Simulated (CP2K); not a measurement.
**PM3 run of CH5FOSn (SMILES FC[O][SnH3])**

Aim: the energy change on altering one bond length of CH5FOSn at PM3, from 2 runs. 

The calculation is run with CP2K 2026.2.

5 further runs of the same task are left out: 5 set aside as unsound or not needed.

## (1) The structure to begin with

The species is CH5FOSn (9 atoms), meant as a singlet with charge 0. As SMILES, `FC[O][SnH3]`. The shape is that of a PBE0-D4/def2-TZVP optimisation. This is one conformer, not always the lowest.

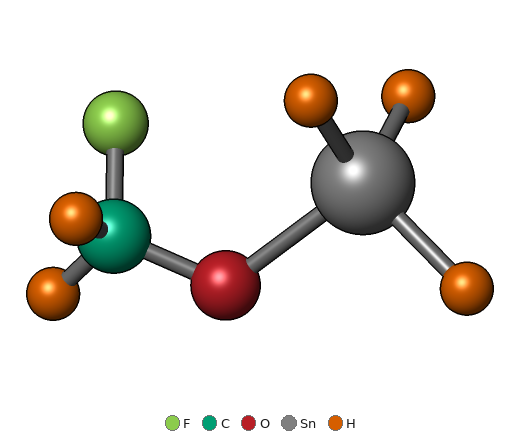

The structure, seen from a chosen angle (fluorine green, carbon teal, oxygen red, tin grey, hydrogen orange).

## (2) A single-point energy at PM3

File run.inp:

```
&GLOBAL
   PROJECT_NAME run
   RUN_TYPE ENERGY
   PRINT_LEVEL MEDIUM
&END GLOBAL
&FORCE_EVAL
   METHOD QUICKSTEP
   &DFT
      # Quickstep
      &QS
         METHOD PM3
         EPS_DEFAULT 1.0E-10
         &SE
            &COULOMB
               CUTOFF [angstrom] 50
               RC_RANGE [angstrom] 0
            &END COULOMB
            &EXCHANGE
               CUTOFF [angstrom] 50
               RC_RANGE [angstrom] 0
            &END EXCHANGE
         &END SE
      &END QS
      &POISSON
         PERIODIC NONE
         POISSON_SOLVER ANALYTIC
      &END POISSON
      # SCF settings
      &SCF
         SCF_GUESS ATOMIC
         EPS_SCF 1.0E-06
         MAX_SCF 30
         &OT
            MINIMIZER DIIS
            PRECONDITIONER FULL_SINGLE_INVERSE
         &END OT
         &OUTER_SCF
            EPS_SCF 1.0E-06
            MAX_SCF 8
         &END OUTER_SCF
      &END SCF
      &PRINT
         &MOMENTS
            PERIODIC F
            REFERENCE COM
            MAX_MOMENT 1
         &END MOMENTS
         &MO_CUBES
            NLUMO 5
            NHOMO -1
            WRITE_CUBE F
         &END MO_CUBES
         &HIRSHFELD OFF
         &END HIRSHFELD
      &END PRINT
   &END DFT
   &SUBSYS
      # box in angstrom
      &CELL
         ABC 20.3 20.1 18.8
         PERIODIC NONE
      &END CELL
      &COORD
         F     -0.596800     1.754200     0.031500
         C     -1.291500     0.566100     0.277800
         O     -0.736000    -0.463400    -0.405000
         Sn     1.239300    -0.701500    -0.319700
         H     -1.258800     0.434000     1.369300
         H     -2.319100     0.724600    -0.066100
         H      1.690100    -0.390300     1.294800
         H      1.407800    -2.333100    -0.765300
         H      1.953500     0.363100    -1.434400
      &END COORD
      &TOPOLOGY
         &CENTER_COORDINATES
         &END CENTER_COORDINATES
      &END TOPOLOGY
   &END SUBSYS
&END FORCE_EVAL
```

Launch:

```bash
OMP_NUM_THREADS=1 cp2k.psmp run.inp > run.out
```

What it wrote:

```text
CP2K| version string:                                       CP2K version 2026.2
[...]
 GLOBAL| Method name                                                        CP2K
[...]
 GLOBAL| Run type                                                         ENERGY
[...]
                             - Atoms:                                          9
[...]
                             - Spherical basis functions:                     21
[...]
 Number of electrons:                                                         26
[...]
     1 OT DIIS     0.80E-01    0.0     0.32027618       -33.5818271774 -3.36E+01
[...]
    11 OT DIIS     0.80E-01    0.0     0.00000076       -37.1130202614 -1.20E-10
  *** SCF run converged in    11 steps ***
  Core-core repulsion energy [eV]:                           1620.08528696550434
  Core Hamiltonian energy [eV]:                             -1654.60466710035166
  Two-electron integral energy [eV]:                        -1950.75452054593620
  Electronic energy [eV]:                                   -2629.98192737331965
  Total energy [eV]:                                        -1009.89664040781543
  Atomic reference energy [eV]:                              1007.58370800867158
  Heat of formation [kcal/mol]:                               -53.33749244832363
[...]
 SE_DIPOLE| Moment [Debye]         -1.10558545       0.78130620      -0.83380755
 SE_DIPOLE| Derivative [a.u.]       0.00000000       0.00000000       0.00000000
 *** WARNING in qs_scf_post_se.F:140 :: Printing of MO cube files not ***
 *** implemented for Semi-Empirical method.                           ***
 ENERGY| Total FORCE_EVAL ( QS ) energy [hartree]            -37.113020261352546
[...]
```

Run time: 0.44 s. Hardware: 1 thread of Arm Neoverse V2, shared host.

## (3) The distorted shape at the same level

File gas.inp:

```
&GLOBAL
 PROJECT gas
 RUN_TYPE ENERGY
 PRINT_LEVEL MEDIUM
&END GLOBAL

&FORCE_EVAL
 METHOD Quickstep
 &DFT
  CHARGE 0
  MULTIPLICITY 1
  &QS
   METHOD PM3
   EPS_DEFAULT 1.0E-10
   &SE
    &COULOMB
     CUTOFF [angstrom] 50
     RC_RANGE [angstrom] 0
    &END COULOMB
    &EXCHANGE
     CUTOFF [angstrom] 50
     RC_RANGE [angstrom] 0
    &END EXCHANGE
   &END SE
  &END QS
  &POISSON
   PERIODIC NONE
   POISSON_SOLVER ANALYTIC
  &END POISSON
  ! SCF settings
  &SCF
   SCF_GUESS ATOMIC
   EPS_SCF 1.0E-06
   MAX_SCF 30
   &OT ON
    MINIMIZER DIIS
    PRECONDITIONER FULL_SINGLE_INVERSE
   &END OT
   &OUTER_SCF
    EPS_SCF 1.0E-06
    MAX_SCF 8
   &END OUTER_SCF
  &END SCF
  &PRINT
   &MOMENTS
    PERIODIC F
    REFERENCE COM
    MAX_MOMENT 1
   &END MOMENTS
   &MO_CUBES
    NLUMO 5
    NHOMO -1
    WRITE_CUBE F
   &END MO_CUBES
   &HIRSHFELD OFF
   &END HIRSHFELD
  &END PRINT
 &END DFT
 ! atoms, cell and kinds
 &SUBSYS
  ! vacuum box
  &CELL
   ABC [angstrom] 21.1 20.1 20.1
   PERIODIC NONE
  &END CELL
  &COORD
   F     -1.453832     0.476691     1.369128
   C     -2.148532    -0.711409     1.615428
   O     -1.593032    -1.740909     0.932628
   Sn     0.382268    -1.979009     1.017928
   H     -2.115832    -0.843509     2.706928
   H     -3.176132    -0.552909     1.271528
   H      0.833068    -1.667809     2.632428
   H      0.550768    -3.610609     0.572328
   H      1.953500     0.363100    -1.434400
  &END COORD
  &TOPOLOGY
   &CENTER_COORDINATES
   &END CENTER_COORDINATES
  &END TOPOLOGY
 &END SUBSYS
&END FORCE_EVAL
```

Launch:

```bash
OMP_NUM_THREADS=1 cp2k.psmp gas.inp > gas.out
```

What it wrote:

```text
CP2K| version string:                                       CP2K version 2026.2
[...]
 GLOBAL| Method name                                                        CP2K
[...]
 GLOBAL| Run type                                                         ENERGY
[...]
 GENERATE| WARNING:: No connections detected for Hydrogen - Atom Nr:         9 !
 GENERATE|  Preliminary Number of Bonds generated:                             0
 GENERATE|  Achieved consistency in connectivity generation.
[...]
                             - Atoms:                                          9
[...]
                             - Spherical basis functions:                     21
[...]
 Number of electrons:                                                         26
[...]
     1 OT DIIS     0.80E-01    0.0     0.31697246       -33.5780329644 -3.36E+01
[...]
    11 OT DIIS     0.80E-01    0.0     0.00000073       -36.9267140017 -1.03E-10
  *** SCF run converged in    11 steps ***
  Core-core repulsion energy [eV]:                           1579.58049496010676
  Core Hamiltonian energy [eV]:                             -1652.67037717362223
  Two-electron integral energy [eV]:                        -1863.47421409624872
  Electronic energy [eV]:                                   -2584.40748422174647
  Total energy [eV]:                                        -1004.82698926163994
  Atomic reference energy [eV]:                              1007.58370800867158
  Heat of formation [kcal/mol]:                                63.57144956177066
[...]
 SE_DIPOLE| Moment [Debye]         -1.11290812       0.33918132      -0.40257166
 SE_DIPOLE| Derivative [a.u.]       0.00000000       0.00000000       0.00000000
 *** WARNING in qs_scf_post_se.F:140 :: Printing of MO cube files not ***
 *** implemented for Semi-Empirical method.                           ***
 ENERGY| Total FORCE_EVAL ( QS ) energy [hartree]            -36.926714001704013
[...]
```

Run time: 0.42 s. Hardware: 1 thread of Arm Neoverse V2, shared host.

## (4) Results

Level: PM3.

| quantity | value |
| --- | --- |
| first shape: total energy | -37.11302 Eh |
| first shape: dipole moment | 1.59 D |
| first shape: heat of formation | -53.3 kcal/mol |
| distorted shape: total energy | -36.92671 Eh |
| distorted shape: dipole moment | 1.23 D |
| distorted shape: heat of formation | 63.6 kcal/mol |
| energy change with the Sn4–H9 bond stretched from 1.699 to 3.737 Å | 5.070 eV |

In words: One bond (distorted shape) is far stretched, which a spin-restricted single reference describes badly. With the Sn4–H9 bond stretched from 1.699 to 3.737 Å the energy rises by 5.07 eV (489 kJ/mol). The first shape isn't relaxed at this level, so the change isn't measured from a minimum. A restricted reference can't describe the breaking bond well at this length.
